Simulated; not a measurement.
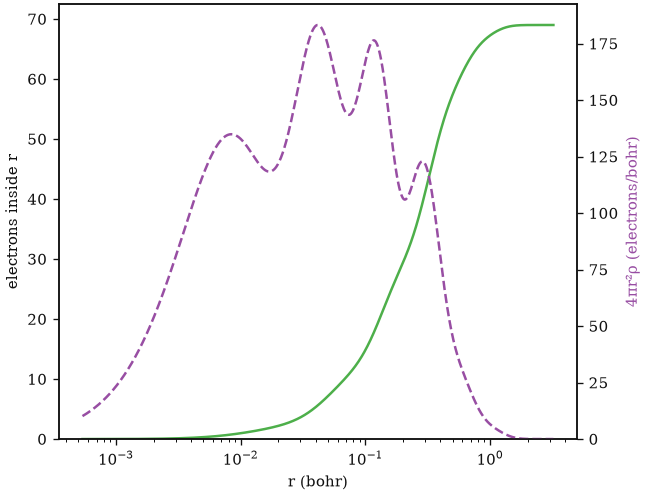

System: Np²⁴⁺ (Z = 93, 69 electrons), configuration [Xe] 4f13 6s2 (high spin). Level of theory: scalar-relativistic Kohn-Sham, BLYP, spin-polarised, spherical densities, finite nucleus. Computed with the in-house radial solver.

The plot shows the number of electrons inside radius r (solid) and the radial density 4πr²ρ (dashed).

What does the plot show?

Answer. The count levels off at 69 electrons. Half of them lie within 0.247 bohr, 90 % within 0.636 bohr and 99 % within 1.22 bohr. The radial density has minima at 0.0169, 0.0737 and 0.207 bohr, where the count stands at 1.8, 10.8 and 30.1; these part the shells that the density resolves.

Time and hardware: the run behind this took 0.27 s of wall time on one thread (processor not recorded).
